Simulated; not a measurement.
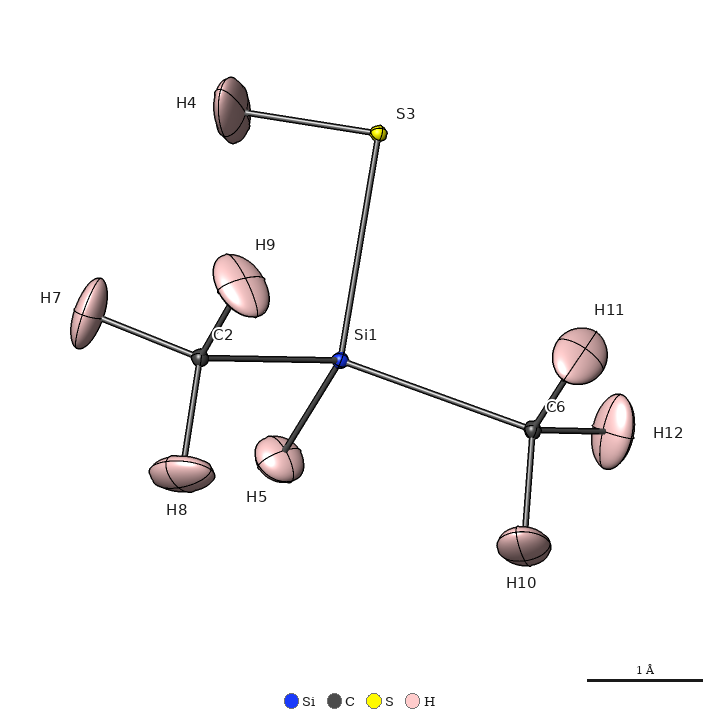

Displacement ellipsoids at the 50 % level, from the internal vibrations of the free molecule (harmonic, no overall translation or rotation; no half-axis is drawn under 0.075 Å). Vibrations computed with RKS PBE0-D4/def2-TZVP. Temperature: 0 K (zero-point motion alone).

Question. Which atom has the largest mean-square displacement?

Answer. H4, with U_eq = 0.0444 Å².

Question. Does H4 move more along its bond or across it?

Answer. Across it: the root-mean-square amplitude is 0.081 Å along the bond and up to 0.318 Å across, since bending and torsion are softer than stretching.

Give the displacement parameters, one line for each set of equivalent atoms.

```json
{"atom": "Si1", "U_eq (Å²)": "0.00097", "rms amplitudes (Å)": "0.028, 0.030, 0.035"}
{"atom": "C2", "U_eq (Å²)": "0.0020", "rms amplitudes (Å)": "0.030, 0.046, 0.056"}
{"atom": "S3", "U_eq (Å²)": "0.00066", "rms amplitudes (Å)": "0.016, 0.027, 0.032"}
{"atom": "H4", "U_eq (Å²)": "0.0444", "rms amplitudes (Å)": "0.081, 0.159, 0.318"}
{"atom": "H5", "U_eq (Å²)": "0.0175", "rms amplitudes (Å)": "0.092, 0.145, 0.151"}
{"atom": "C6", "U_eq (Å²)": "0.0020", "rms amplitudes (Å)": "0.030, 0.046, 0.056"}
{"atom": "H7", "U_eq (Å²)": "0.0245", "rms amplitudes (Å)": "0.084, 0.150, 0.210"}
{"atom": "H8", "U_eq (Å²)": "0.0245", "rms amplitudes (Å)": "0.088, 0.149, 0.209"}
{"atom": "H9", "U_eq (Å²)": "0.0252", "rms amplitudes (Å)": "0.076, 0.152, 0.216"}
{"atom": "H10", "U_eq (Å²)": "0.0255", "rms amplitudes (Å)": "0.088, 0.149, 0.216"}
{"atom": "H11", "U_eq (Å²)": "0.0262", "rms amplitudes (Å)": "0.077, 0.152, 0.223"}
{"atom": "H12", "U_eq (Å²)": "0.0253", "rms amplitudes (Å)": "0.083, 0.149, 0.216"}
```

Run time: a run of the PBE0-D4/def2-TZVP vibrational analysis behind this (12 atoms in its input) took 91 s on 4 threads of Intel Xeon Platinum 8488C. The command was `dft run in.yaml --threads 4 --pin off --events-out ev --progress --plain --max-ram 9574MiB`. The host was shared, and the program was a development build.
